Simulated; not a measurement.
**C2H6Sn2: density, localisation and related maps**

Input file:

```
crystal:
  periodic: [false, false, false]
  atoms:
    - {symbol: C, position_ang: [-0.275660, -1.631184, 0.872579]}
    - {symbol: C, position_ang: [0.488382, -0.286538, -1.828931]}
    - {symbol: Sn, position_ang: [1.810080, -1.202668, -0.266241]}
    - {symbol: Sn, position_ang: [-0.292046, 0.891655, -0.118592]}
    - {symbol: H, position_ang: [-0.329510, -2.642095, 0.429756]}
    - {symbol: H, position_ang: [0.982024, 0.274631, -2.635995]}
    - {symbol: H, position_ang: [1.555365, 0.656995, 0.562240]}
    - {symbol: H, position_ang: [-1.311359, -1.255411, 0.742844]}
    - {symbol: H, position_ang: [-0.085942, -1.712596, 1.951939]}
    - {symbol: H, position_ang: [-0.266265, -0.976050, -2.234468]}
basis:
  gaussian:
    orbitals: def2-TZVPD
hamiltonian:
  xc: pbe0
output: {forces: true, orbitals: {seedname: orbitals}}
```

Run with:

```sh
dft run input.yaml --threads 2 --pin off --max-ram 4350MiB --events-out events.jsonl --progress --plain --runs-dir runs
```

Geometry: B3LYP-D3(BJ)/def2-SVP; core potentials replace the inner electrons of Sn.

Method: isolated molecule in a Gaussian basis; Kohn-Sham density functional theory, functional PBE0.

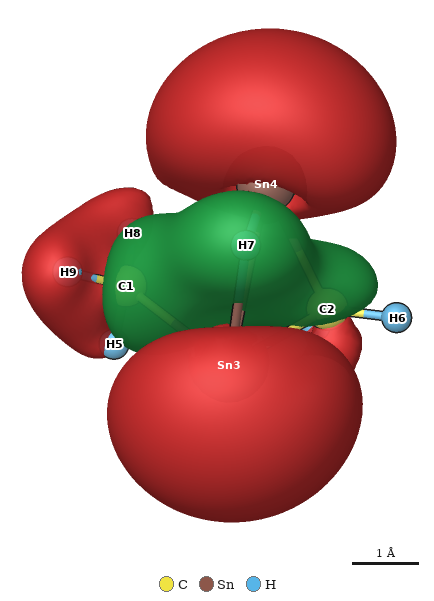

Figure 1. The HOMO−1 at ±0.05 Å⁻³ᐟ² (green and red are the two phases), seen at an oblique angle.

> Describe this orbital and give its energy.

By Hirshfeld shares it lies mainly on Sn3 (about 40 %), Sn4 (about 35 %) and C1 (about 10 %). Its energy is −6.84 eV.

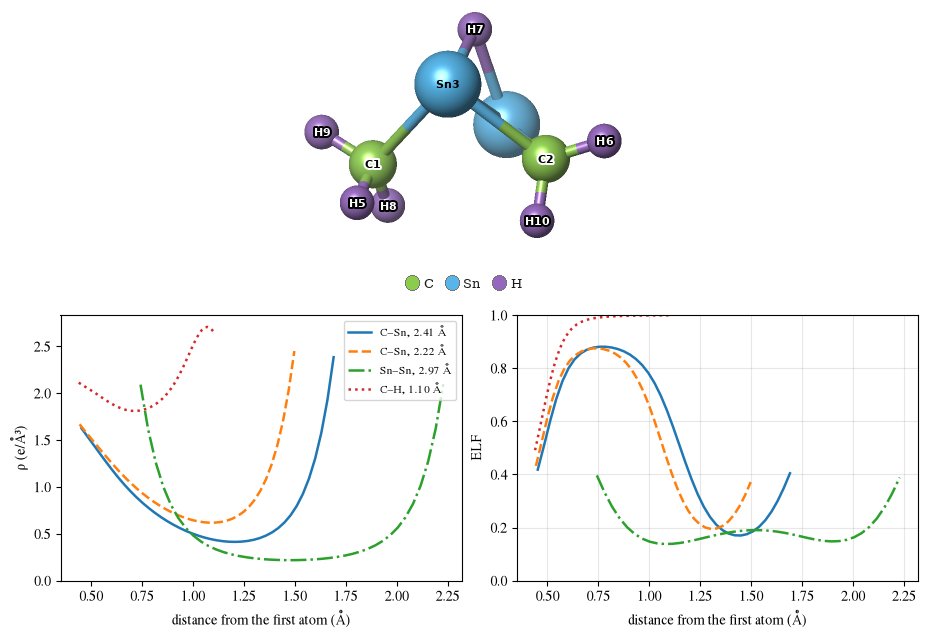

Figure 2. Electron density and electron localisation function along straight lines between neighbouring atoms. The curves leave out the atomic cores. The structure is drawn too.

> What can be read from the curves?

C–Sn (2.41 Å): the density is about 0.41 e/Å³ at the midpoint; the ELF peaks at about 0.90 in the valence shell of C, 0.8 Å from its nucleus, and drops to about 0.15 between the two atoms.
C–Sn (2.22 Å): ρ is about 0.62 e/Å³ halfway; the ELF peaks at about 0.90 in the valence shell of C, 0.7 Å from its nucleus, and drops to about 0.20 between the two atoms.
Sn–Sn (2.97 Å): ρ is about 0.22 e/Å³ halfway; the ELF is about 0.20 at the midpoint.
C–H (1.10 Å): the density is about 2 e/Å³ at the midpoint; the ELF climbs to about 1 towards the hydrogen, as it does in any bond to H (an ordinary covalent bond to hydrogen).

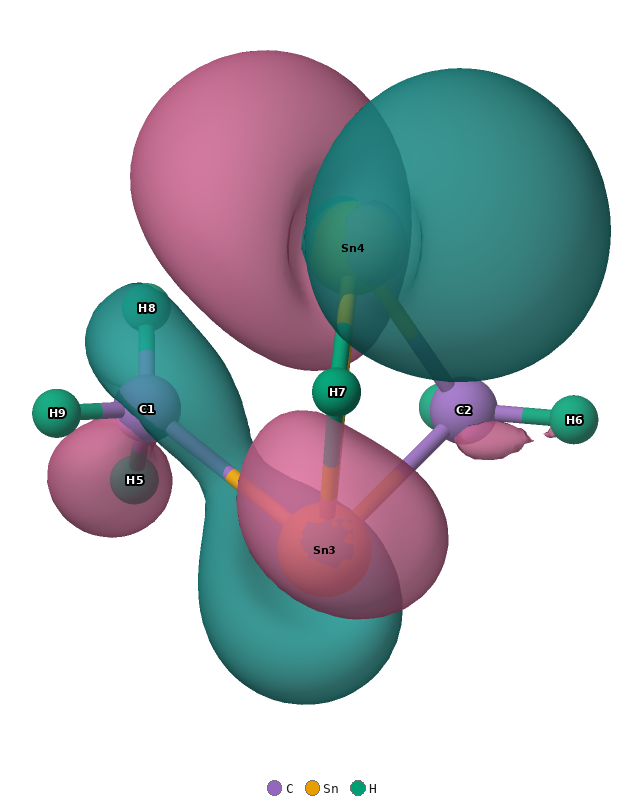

Figure 3. The LUMO at ±0.08 Å⁻³ᐟ² (teal and pink are the two phases), seen from one side.

> Where does this orbital lie, and at what energy?

Its weight (Hirshfeld) is mainly on Sn4 (about 65 %) and Sn3 (about 15 %). Its energy is −1.75 eV.

Time and hardware: the run behind this (10 atoms in its input) took 11 s on 2 threads of Intel Xeon at 2.7 GHz. The host was shared, and the program was a development build.
